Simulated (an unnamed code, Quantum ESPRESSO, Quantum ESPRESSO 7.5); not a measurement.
# Charging Ir(111), 4 layers, one monolayer of Na on fcc sites

How does the Fermi level of Ir(111), 4 layers, one monolayer of Na on fcc sites move as charge is added against a counter-electrode?

Calculated with Quantum ESPRESSO 7.5; plane-wave DFT, PBE, GBRV ultrasoft pseudopotentials (geometry by the unnamed code with PAW datasets; geometry under PBE).

## (1) Starting point

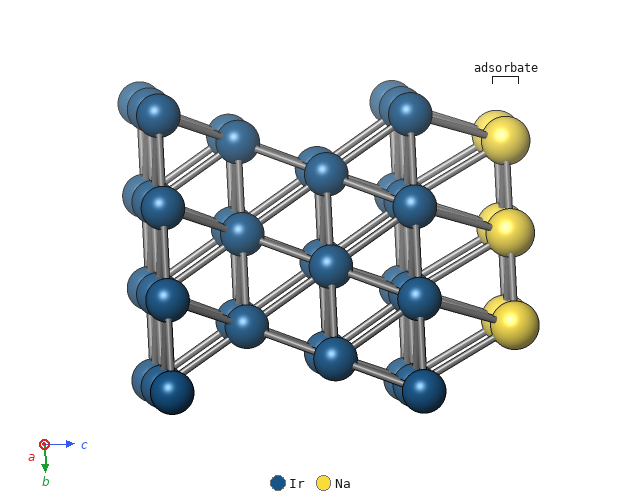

Start, viewed from the side, with the c axis across the page; iridium blue, sodium yellow. 2×3×1 cells are drawn. Some periodic images of atoms are drawn too.

The cell holds 5 atoms: 4 Ir and 1 Na. Its edges and angles: a = 2.715 Å, b = 2.715 Å, c = 24.651 Å, α = 90.0°, β = 90.0°, γ = 60.0°. It derives from Ir. Vacuum lies along c.

## (2) Geometry from the unnamed code

A relaxation in the unnamed code fixes the structure of this slab for the runs on it.

Input file input.yaml:

```yaml
crystal:
  lattice:
    - [2.7152900398, 0.0, 0.0]
    - [1.3576450199, 2.3515101531, 0.0]
    - [0.0, 0.0, 24.6510751011]
  atoms:
    - { symbol: Ir, position: [0.0, 0.0, 0.3164162199] }
    - { symbol: Ir, position: [0.3333333333, 0.3333333333, 0.406352461] }
    - { symbol: Ir, position: [0.6666666667, 0.6666666667, 0.4962887021] }
    - { symbol: Ir, position: [0.0, 0.0, 0.5862249432] }
    - { symbol: Na, position: [0.3333333333, 0.3333333333, 0.6933019915] }
kpoints:
  mp_grid: { grid: [12, 12, 1] }
hamiltonian:
  xc: pbe
scf:
  occupations: { method: fermi_dirac, width: 0.1 }
  convergence: { dr2_threshold: 1.0e-08 }
efield:
  axis: 3
  dipole_correction: true
  ramp_position: 0.97
  ramp_width: 0.04
relax:
  f_tol: 0.01
  constraints: [{ sites: [0, 1] }]
output:
  write_potential: true
  write_density: true
  volumetric_format: npy
```

On the command line:

```
dft run input.yaml --threads 4 --pin off --max-ram 8192MiB --backend cpu --events-out ev --progress --plain --runs-dir out
```

Numbers of over 12 decimals in the logs are rounded to 6 here.

Log:

```text
Engine: dft, aarch64-unknown-linux-gnu
Pseudopotentials: kind: paw
Pseudopotential: Ir, paw, valence charge 17, recommended cutoff 420 eV (normal), Ir.paw
Pseudopotential: Na, paw, valence charge 9, recommended cutoff 420 eV (normal), Na.paw
Functional definition: PBE
  parameter kappa = 0.804
  parameter beta = 0.066725
  exchange = pbe_x(kappa = kappa, mu = beta*pi^2/3)
  correlation = pbe_c(beta = beta)
Crystal: 5 atoms, lattice volume = 157.398 Å³
Basis set: ecut = 420 eV, 3101 PW (Γ), exchange–correlation on 40×40×360 points (8 copies of the dense FFT grid, shifted against one another)
Bands: 47, of which v1, the nominal top of the filled ones, is band 39 counted from 1 (38 counted from 0)
Symmetry: 6 space group operations
Space group: P3m1 (ITA 156), of the structure as read, at distance tolerance 5.4e-5 Å
k-points: 19 of 144 (time reversal used)
Non-local potential: Ir, projectors of the file, l = 0: 3, l = 1: 2, l = 2: 2, l = 3: 1
Non-local potential: Na, projectors of the file, l = 0: 3, l = 1: 2, l = 2: 1
PAW form: soft (Blöchl's): semilocal exchange-correlation on the pseudo side does not see the compensation charge
PAW one-centre angular grid: Ir, 590 points (default); XC on 64 Gauss nodes
PAW one-centre angular grid: Na, 110 points (default); XC on 64 Gauss nodes
Initial density: superposition of atomic densities (neutral atoms: chi_scale 0, normalization atom), corrected by the library's trained network
Initial wavefunctions: pseudopotential atomic-orbital guess
Functional: x = pbe(κ = 0.804, μ = 0.219515), c = pbe(β = 0.066725)
SCF iter   1: F=—  HF=-49226.561305 eV  |F-HF|=—  |Δ(HF+E_count)|=         —  Δρ=2.88e-2  dr2=4.86e1  ethr=1.77e-3  p=0.111 e·Å  D=1.28e-1 V/Å  ΔV_dip=-3.15 eV  dr2_dipole=3.15e1  V_vac-E_F(+/−)=2.46/5.62 eV  ⟨swp⟩=8.3  Hψ=3981  notcnv=0  defer=1
efield: sawtooth ramp at fractional position 0.9700 (set: `efield.ramp_position`, or a place that a band, a saddle search or an elastic batch's reference lends), width 0.0400; the density the first Hamiltonian is built on has a dipole p = 0.111 e·Å; the dipole correction subtracts the counter field D = 1.28e-1 V/Å, which shifts the + side's vacuum level by -3.15 eV against the − side's; the planar-averaged density in the ramp window peaks in size at 3.3e-4 e/Å³
preconditioner: auto → LDOS  [metal: Δε(μ)=0.070 eV  Ē_g=9.334 eV  σ=0.100 eV  W_gap=0.17  n_scr=18 (ndim 8)  ℏωp=19.4 eV  f_vac=0.489  D(μ)=4.37/eV (n_scr^D=16)  β→1.0]
SCF iter   2: F=—  HF=-49225.866184 eV  |F-HF|=—  |Δ(HF+E_count)|=   6.95e-1  Δρ=1.19e-2  dr2=3.00e0  ethr=1.77e-3  p=0.059 e·Å  D=6.83e-2 V/Å  ΔV_dip=-1.68 eV  dr2_dipole=1.16e0  V_vac-E_F(+/−)=3.66/5.35 eV  ⟨swp⟩=2.7  Hψ=1262  notcnv=0  defer=7
SCF iter   3: F=—  HF=-49225.822746 eV  |F-HF|=—  |Δ(HF+E_count)|=   4.34e-2  Δρ=2.86e-3  dr2=3.97e-2  ethr=1.77e-3  p=0.061 e·Å  D=6.97e-2 V/Å  ΔV_dip=-1.72 eV  dr2_dipole=7.92e-3  V_vac-E_F(+/−)=3.80/5.52 eV  ⟨swp⟩=2.0  Hψ=1021  notcnv=0  defer=7
SCF iter   4: F=—  HF=-49225.820257 eV  |F-HF|=—  |Δ(HF+E_count)|=   2.49e-3  Δρ=5.40e-4  dr2=2.49e-3  ethr=5.16e-5  p=0.061 e·Å  D=7.01e-2 V/Å  ΔV_dip=-1.73 eV  dr2_dipole=9.48e-4  V_vac-E_F(+/−)=3.75/5.48 eV  ⟨swp⟩=1.9  Hψ=1242  notcnv=0  defer=7
SCF iter   5: F=—  HF=-49225.820248 eV  |F-HF|=—  |Δ(HF+E_count)|=   8.69e-6  Δρ=1.92e-4  dr2=1.59e-4  ethr=3.24e-6  p=0.062 e·Å  D=7.08e-2 V/Å  ΔV_dip=-1.75 eV  dr2_dipole=4.55e-6  V_vac-E_F(+/−)=3.75/5.50 eV  ⟨swp⟩=2.0  Hψ=1238  notcnv=0  defer=7
SCF iter   6: F=—  HF=-49225.820259 eV  |F-HF|=—  |Δ(HF+E_count)|=   1.02e-5  Δρ=6.54e-5  dr2=1.85e-5  ethr=2.06e-7  p=0.061 e·Å  D=7.06e-2 V/Å  ΔV_dip=-1.74 eV  dr2_dipole=1.38e-10  V_vac-E_F(+/−)=3.76/5.50 eV  ⟨swp⟩=2.8  Hψ=1502  notcnv=0  defer=7
SCF iter   7: F=—  HF=-49225.820250 eV  |F-HF|=—  |Δ(HF+E_count)|=   8.61e-6  Δρ=2.69e-5  dr2=2.14e-6  ethr=2.41e-8  p=0.061 e·Å  D=7.06e-2 V/Å  ΔV_dip=-1.74 eV  dr2_dipole=1.20e-8  V_vac-E_F(+/−)=3.76/5.50 eV  ⟨swp⟩=2.7  Hψ=1421  notcnv=0  defer=7
SCF iter   8: F=—  HF=-49225.820241 eV  |F-HF|=—  |Δ(HF+E_count)|=   8.50e-6  Δρ=9.59e-6  dr2=2.72e-7  ethr=2.78e-9  p=0.061 e·Å  D=7.06e-2 V/Å  ΔV_dip=-1.74 eV  dr2_dipole=1.94e-10  V_vac-E_F(+/−)=3.76/5.50 eV  ⟨swp⟩=2.5  Hψ=1391  notcnv=0  defer=7
SCF iter   9: F=—  HF=-49225.820242 eV  |F-HF|=—  |Δ(HF+E_count)|=   2.43e-7  Δρ=3.41e-6  dr2=5.96e-8  ethr=3.53e-10  p=0.061 e·Å  D=7.06e-2 V/Å  ΔV_dip=-1.74 eV  dr2_dipole=1.57e-10  V_vac-E_F(+/−)=3.76/5.50 eV  ⟨swp⟩=2.3  Hψ=1294  notcnv=0  defer=7
SCF iter  10: F=-49225.820242 eV  HF=-49225.820242 eV  |F-HF|=4.31e-9  |Δ(HF+E_count)|=   5.06e-8  Δρ=1.21e-6  dr2=3.61e-9  ethr=1.30e-11  p=0.061 e·Å  D=7.07e-2 V/Å  ΔV_dip=-1.74 eV  dr2_dipole=6.63e-11  V_vac-E_F(+/−)=3.76/5.50 eV  ⟨swp⟩=8.3  Hψ=6529  notcnv=0
SCF 1 converged in 10 iterations: F = -49225.820242 eV  dr2 = 3.61e-9
  greatest PAW one-centre occupation: 1.000 electrons in one spin orbital (limit 2), on the Ir atom at site 1 (counted from 0), in its partial waves of l = 0
relax step   1: F+E_penalty+E_count = -49225.82024177 eV  Δ(F+E_penalty+E_count) = +0.000e0 eV  max|allowed force component| = 1.719e-1 eV/Å  Δτ_max = 0.0000 Å  (10 SCF iters, accepted)
Initial density: handed on by an earlier stage of this run
Initial wavefunctions: those handed on with the density
iter 1 solved again at ethr=8.72e-4 eV; its pass at ethr=3.10e-3 eV (dr2=6.71e-1 eV) is discarded
SCF iter   1: F=—  HF=-49225.825341 eV  |F-HF|=—  |Δ(HF+E_count)|=         —  Δρ=5.71e-3  dr2=7.78e-1  ethr=8.72e-4  p=0.061 e·Å  D=7.07e-2 V/Å  ΔV_dip=-1.74 eV  dr2_dipole=2.72e-1  V_vac-E_F(+/−)=3.80/5.54 eV  ⟨swp⟩=1.0  Hψ=2980  notcnv=0  defer=6
efield: sawtooth ramp at fractional position 0.9700 (set: `efield.ramp_position`, or a place that a band, a saddle search or an elastic batch's reference lends), width 0.0400; the density the first Hamiltonian is built on has a dipole p = 0.061 e·Å; the dipole correction subtracts the counter field D = 7.07e-2 V/Å, which shifts the + side's vacuum level by -1.74 eV against the − side's; the planar-averaged density in the ramp window peaks in size at 9.2e-6 e/Å³
eigensolver tolerance schedule calibrated: the retry pair's looser diagonalisation under-reported the residual by θ = 0.14 (0.25/decade); ethr = c·dr2/N_el runs at the constant in force after the calibration composes with the one it found (an armed cap, an earlier calibration), c = 1.6e-2
preconditioner: auto → LDOS  [metal: Δε(μ)=0.022 eV  Ē_g=9.488 eV  σ=0.100 eV  W_gap=0.06  n_scr=18 (ndim 8)  ℏωp=19.4 eV  f_vac=0.490  D(μ)=4.95/eV (n_scr^D=18)  β→1.0]
[...]
SCF iter   2: F=—  HF=-49225.823890 eV  |F-HF|=—  |Δ(HF+E_count)|=   4.52e-3  Δρ=1.09e-3  dr2=5.07e-3  ethr=4.06e-4  p=0.061 e·Å  D=7.03e-2 V/Å  ΔV_dip=-1.73 eV  dr2_dipole=1.61e-5  V_vac-E_F(+/−)=3.77/5.50 eV  ⟨swp⟩=1.5  Hψ=913  notcnv=0  defer=9
SCF iter   3: F=—  HF=-49225.823746 eV  |F-HF|=—  |Δ(HF+E_count)|=   1.44e-4  Δρ=9.24e-4  dr2=5.09e-3  ethr=6.59e-6  p=0.061 e·Å  D=7.06e-2 V/Å  ΔV_dip=-1.74 eV  dr2_dipole=2.96e-5  V_vac-E_F(+/−)=3.76/5.50 eV  ⟨swp⟩=3.0  Hψ=1800  notcnv=0  defer=9
SCF iter   4: F=—  HF=-49225.822763 eV  |F-HF|=—  |Δ(HF+E_count)|=   9.84e-4  Δρ=1.07e-4  dr2=4.36e-5  ethr=6.59e-6  p=0.061 e·Å  D=7.06e-2 V/Å  ΔV_dip=-1.74 eV  dr2_dipole=3.21e-6  V_vac-E_F(+/−)=3.76/5.50 eV  ⟨swp⟩=2.0  Hψ=1283  notcnv=0  defer=9
SCF iter   5: F=—  HF=-49225.822765 eV  |F-HF|=—  |Δ(HF+E_count)|=   2.66e-6  Δρ=5.57e-5  dr2=1.19e-5  ethr=5.66e-8  p=0.061 e·Å  D=7.06e-2 V/Å  ΔV_dip=-1.74 eV  dr2_dipole=4.92e-7  V_vac-E_F(+/−)=3.76/5.50 eV  ⟨swp⟩=2.9  Hψ=1708  notcnv=0  defer=9
SCF iter   6: F=—  HF=-49225.822772 eV  |F-HF|=—  |Δ(HF+E_count)|=   7.20e-6  Δρ=1.63e-5  dr2=8.59e-7  ethr=1.55e-8  p=0.061 e·Å  D=7.06e-2 V/Å  ΔV_dip=-1.74 eV  dr2_dipole=7.03e-8  V_vac-E_F(+/−)=3.76/5.50 eV  ⟨swp⟩=2.5  Hψ=1359  notcnv=0  defer=9
SCF iter   7: F=—  HF=-49225.822756 eV  |F-HF|=—  |Δ(HF+E_count)|=   1.67e-5  Δρ=5.87e-6  dr2=1.44e-7  ethr=1.12e-9  p=0.061 e·Å  D=7.06e-2 V/Å  ΔV_dip=-1.74 eV  dr2_dipole=1.34e-10  V_vac-E_F(+/−)=3.76/5.50 eV  ⟨swp⟩=2.9  Hψ=1532  notcnv=0  defer=9
SCF iter   8: F=-49225.822756 eV  HF=-49225.822756 eV  |F-HF|=1.02e-8  |Δ(HF+E_count)|=   3.11e-8  Δρ=1.75e-6  dr2=8.86e-9  ethr=1.30e-11  p=0.061 e·Å  D=7.06e-2 V/Å  ΔV_dip=-1.74 eV  dr2_dipole=4.93e-10  V_vac-E_F(+/−)=3.76/5.50 eV  ⟨swp⟩=8.7  Hψ=6974  notcnv=0
SCF 3 converged in 8 iterations: F = -49225.822756 eV  dr2 = 8.86e-9
relax step   3: F+E_penalty+E_count = -49225.82275576 eV  Δ(F+E_penalty+E_count) = -2.514e-3 eV  max|allowed force component| = 2.477e-2 eV/Å  Δτ_max = 0.0331 Å  (8 SCF iters, accepted)
SCF iter   1: F=—  HF=-49225.822960 eV  |F-HF|=—  |Δ(HF+E_count)|=         —  Δρ=4.01e-4  dr2=4.11e-3  ethr=9.28e-5  p=0.061 e·Å  D=7.06e-2 V/Å  ΔV_dip=-1.74 eV  dr2_dipole=1.35e-3  V_vac-E_F(+/−)=3.76/5.50 eV  ⟨swp⟩=2.5  Hψ=1365  notcnv=0  defer=8
efield: sawtooth ramp at fractional position 0.9700 (set: `efield.ramp_position`, or a place that a band, a saddle search or an elastic batch's reference lends), width 0.0400; the density the first Hamiltonian is built on has a dipole p = 0.061 e·Å; the dipole correction subtracts the counter field D = 7.06e-2 V/Å, which shifts the + side's vacuum level by -1.74 eV against the − side's; the planar-averaged density in the ramp window peaks in size at 1.0e-5 e/Å³
preconditioner: auto → LDOS  [metal: Δε(μ)=0.033 eV  Ē_g=9.486 eV  σ=0.100 eV  W_gap=0.08  n_scr=18 (ndim 8)  ℏωp=19.4 eV  f_vac=0.487  D(μ)=4.91/eV (n_scr^D=18)  β→1.0]
SCF iter   2: F=—  HF=-49225.822916 eV  |F-HF|=—  |Δ(HF+E_count)|=   4.38e-5  Δρ=1.41e-4  dr2=1.09e-4  ethr=5.34e-6  p=0.061 e·Å  D=7.06e-2 V/Å  ΔV_dip=-1.74 eV  dr2_dipole=9.63e-6  V_vac-E_F(+/−)=3.76/5.50 eV  ⟨swp⟩=1.5  Hψ=1057  notcnv=0  defer=8
SCF iter   3: F=—  HF=-49225.822916 eV  |F-HF|=—  |Δ(HF+E_count)|=   5.77e-8  Δρ=1.22e-4  dr2=8.13e-5  ethr=1.41e-7  p=0.061 e·Å  D=7.06e-2 V/Å  ΔV_dip=-1.74 eV  dr2_dipole=4.69e-8  V_vac-E_F(+/−)=3.76/5.50 eV  ⟨swp⟩=3.0  Hψ=1691  notcnv=0  defer=8
SCF iter   4: F=—  HF=-49225.822900 eV  |F-HF|=—  |Δ(HF+E_count)|=   1.55e-5  Δρ=1.50e-5  dr2=1.17e-6  ethr=1.06e-7  p=0.061 e·Å  D=7.06e-2 V/Å  ΔV_dip=-1.74 eV  dr2_dipole=1.10e-7  V_vac-E_F(+/−)=3.76/5.50 eV  ⟨swp⟩=2.0  Hψ=1299  notcnv=0  defer=8
SCF iter   5: F=—  HF=-49225.822888 eV  |F-HF|=—  |Δ(HF+E_count)|=   1.24e-5  Δρ=7.52e-6  dr2=2.70e-7  ethr=1.52e-9  p=0.061 e·Å  D=7.06e-2 V/Å  ΔV_dip=-1.74 eV  dr2_dipole=1.37e-8  V_vac-E_F(+/−)=3.76/5.50 eV  ⟨swp⟩=2.8  Hψ=1503  notcnv=0  defer=8
SCF iter   6: F=-49225.822888 eV  HF=-49225.822888 eV  |F-HF|=4.77e-9  |Δ(HF+E_count)|=   9.31e-8  Δρ=1.47e-6  dr2=7.60e-9  ethr=1.30e-11  p=0.061 e·Å  D=7.06e-2 V/Å  ΔV_dip=-1.74 eV  dr2_dipole=1.26e-9  V_vac-E_F(+/−)=3.76/5.50 eV  ⟨swp⟩=9.2  Hψ=7151  notcnv=0
SCF 4 converged in 6 iterations: F = -49225.822888 eV  dr2 = 7.60e-9
relax step   4: F+E_penalty+E_count = -49225.82288808 eV  Δ(F+E_penalty+E_count) = -1.323e-4 eV  max|allowed force component| = 1.748e-3 eV/Å  Δτ_max = 0.0097 Å  (6 SCF iters, accepted)
NSCF: frozen V_eff on 19 k-points
the band table was solved once a step of the walk had ended and its energy, with any forces and stress, was formed, with the checks that follow a solve (4290 applications of the Hamiltonian). They found nothing against the state; the energy, forces and stress were not computed again (output.eigenvalues in the input reference)
WARN: The output density's exchange-correlation potential varies sharply where the density is thin. Do not read a vacuum level from v_tot or v_xc, or from such a field of the output density. On a cell that repeats whose density bears no net charge and no dipole along the vacuum's axis use v_es (v_loc + v_h of the components); under efield.dipole_correction with no amplitude use v_es + v_field, which holds any externa [...]
SCF converged after 6 iterations
Free energy (F): -49225.822888 eV
Harris-Foulkes:  -49225.822888 eV  (|F-HF|=4.77e-9)
Internal energy: -49225.662930 eV  (E = F + TS)
E sigma→0 (E₀):  -49225.742909 eV
Entropy (-TS):   -0.159958 eV (-31.992 meV/atom)
Fermi energy:    7.491770 eV
Dipole field:    D = 0.070562 V/Å  (p = 0.061377 e·Å, saw-weighted, corrected)
Work function:   Φ+ = 3.7615 eV   Φ− = 5.5010 eV
Levels:          The Fermi level and band energies are counted from a zero that moves with the ramp; work functions are not
--- Per-component energies (eV) ---
  E_band       = -1743.102278
  E_kinetic    = 2609.752298
  E_local      = -119799.904501  (includes V_loc(G=0)·N_el)
  E_nonlocal   = 407.283018
  E_hartree    = 58626.656692
  E_xc         = -1108.953100
  E_vxc        = -1247.860845  (∫ρ·V_xc dr)
  E_paw        = -37156.675164  (= ΣΔE_a)
  E_vpaw       = -967.078663  (= ΣTr[D̂ρ^β])
  E_aug_tail   = 0.000184  (compensation charges beyond the density's cutoff)
  E_efield     = 0.002165  (sawtooth field / dipole correction)
  E_vefield    = 1.378515  (∫n·V_field dr)
  E_ewald      = 47196.175477
  E_smearing   = -0.159958  (= −TS)
  E_closure    = -0.000000  (closes the sum)
  Σ components = -49225.822888   (vs F -49225.822888, Δ=0.00e0)
--- Forces (eV/Å), atoms counted from 1 ---
  atom   1  Ir     0.00000000    -0.00000000     0.19829136
  atom   2  Ir    -0.00000000    -0.00000000    -0.19851656
  atom   3  Ir    -0.00000000     0.00000000     0.00068846
  atom   4  Ir     0.00000000     0.00000000    -0.00174831
  atom   5  Na    -0.00000000     0.00000000     0.00126813
  max |Σ_I F_I| component: 1.69e-5 eV/Å
--- Band table (eV; the first three rows and the last of 19) ---
  k-point 0: bands = [... 35 lower, 4.9622, 6.3496, 6.3496, 6.6918, 6.6918, 6.6978, 7.4420, 7.5882, ... 4 higher]
  k-point 1: bands = [... 35 lower, 4.7746, 6.1043, 6.1713, 6.3215, 6.6515, 6.7354, 7.0257, 7.5881, ... 4 higher]
  k-point 2: bands = [... 35 lower, 5.3534, 5.4422, 5.9860, 6.0483, 6.6432, 6.7361, 7.5168, 7.5801, ... 4 higher]
  k-point 18: bands = [... 35 lower, 6.1589, 7.0959, 7.6727, 7.9277, 7.9359, 11.9264, 12.2553, 13.1338, ... 4 higher]
--- Relaxed structure (4 steps of the walk, 3 accepted, 0 SCFs on fresh bases) ---
  F+E_penalty+E_count = -49225.82288808 eV   max|allowed force component| = 1.748e-3 eV/Å
  atoms:
    - { symbol: Ir, position: [-1.4802973661453342e-17, -1.480297366145334e-17, 0.3164162199] }
    - { symbol: Ir, position: [0.333333, 0.333333, 0.406352461] }
    - { symbol: Ir, position: [0.666667, 0.666667, 0.496649] }
    - { symbol: Ir, position: [-1.3922621077690046e-17, -1.480297366145334e-17, 0.586981] }
    - { symbol: Na, position: [0.333333, 0.333333, 0.692354] }
```

Wall time 14 s (4 threads of Arm Neoverse V2, shared host); peak memory 0.48 GiB.

Relaxation path:

| step | energy less that of the first step (eV) | largest force component (eV/Å) |
| --- | --- | --- |
| 1 | 0.0000 | 0.1719 |
| 2 | 0.0099 | 0.3303 |
| 3 | -0.0025 | 0.0248 |
| 4 | -0.0026 | 0.0017 |

Relaxation step 2 was tried and not accepted.

Forces are held to the 6 operations that the run works with; a distortion that breaks them can't arise in this run.

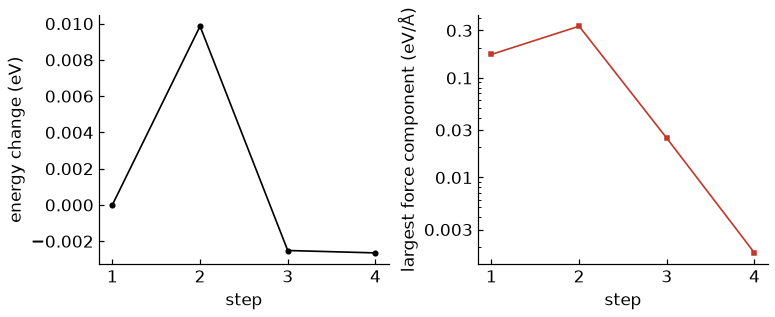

Energy and largest force along the relaxation.

The atoms that moved most (Å):

| atom | dx | dy | dz | length |
| --- | --- | --- | --- | --- |
| Na5 | 0.000 | 0.000 | -0.023 | 0.023 |
| Ir4 | 0.000 | 0.000 | 0.019 | 0.019 |
| Ir3 | 0.000 | 0.000 | 0.009 | 0.009 |

Final coordinates:

```cif
data_structure
_symmetry_space_group_name_H-M 'P 1'
_symmetry_Int_Tables_number 1
_cell_length_a 2.7153
_cell_length_b 2.7153
_cell_length_c 24.6511
_cell_angle_alpha 90.000
_cell_angle_beta 90.000
_cell_angle_gamma 60.000
_cell_volume 157.40
loop_
_atom_site_label
_atom_site_type_symbol
_atom_site_fract_x
_atom_site_fract_y
_atom_site_fract_z
_atom_site_occupancy
Ir1 Ir 0.00000 0.00000 0.31642 1
Ir2 Ir 0.33333 0.33333 0.40635 1
Ir3 Ir 0.66667 0.66667 0.49665 1
Ir4 Ir 0.00000 0.00000 0.58698 1
Na5 Na 0.33333 0.33333 0.69235 1
```

 Held were the atoms numbered 1 and 2; the forces quoted are those on the free ones.

This step gave:

```
free energy                     : -49225.8229 eV
energy at zero smearing         : -49225.7429 eV
smearing term TS                : 0.1600 eV
Fermi energy                    : 7.492 eV
symmetry operations             : 6
work function of the upper face : 3.761 eV
work function of the lower face : 5.501 eV
dipole along the normal         : 0.06138 e·Å
```

[end of part 1 of 6]

[Logs are printed without paths, hosts, clocks, repeated set-up lines and the standing remarks that a program may print on its own settings, such as how far it seeks lower states.]

[Hosts, paths, dates, database ids (printed as entryN), source tags and the programs' standing remarks are cut or masked in the printed files.]

[Maps of the electrostatic potential energy from the unnamed code leave out the sawtooth potential of an applied field or a dipole correction, so their vacuum need not be flat; planar profiles and work functions include it.]
